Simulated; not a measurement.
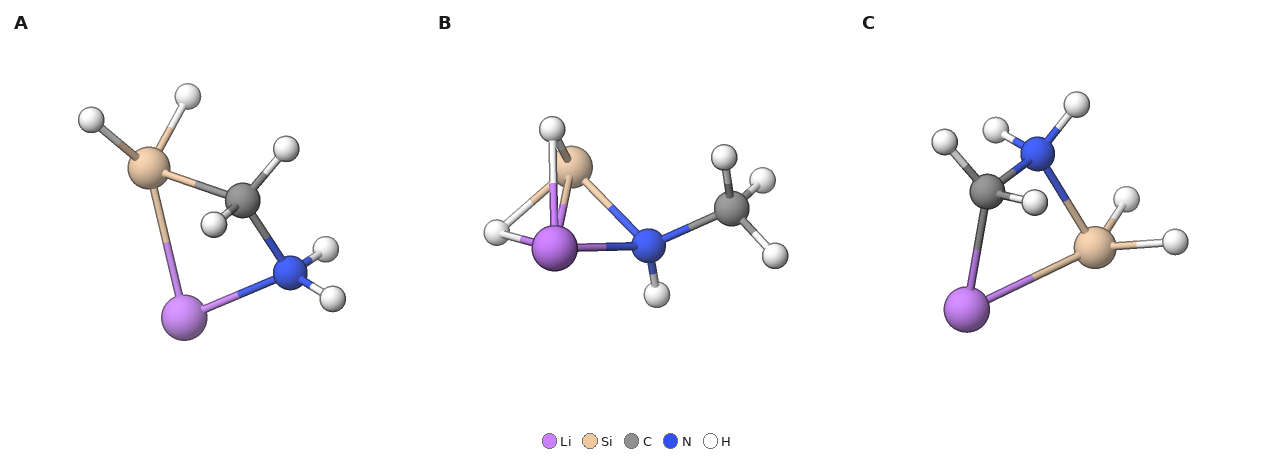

3 stationary structures of one formula. Geometries: PBE0-D4/def2-TZVP. Electronic energies: RHF-CCSD(T) (frozen core)/def2-TZVPP, without zero-point energy. No frequency run is at hand to confirm each as a minimum. Each is one conformer, not always the lowest.

Which is lowest in energy, and by how much?

B is lowest; A lies 39.7 kJ/mol above it, C lies 135.2 kJ/mol above it.

Time and hardware: 3 timed runs behind this (CCSD(T)/def2-TZVPP) needed 71 to 82 s of wall time each, on 2 threads of Arm Neoverse V2 or Intel Xeon Platinum 8175M. Shared hosts; development build.
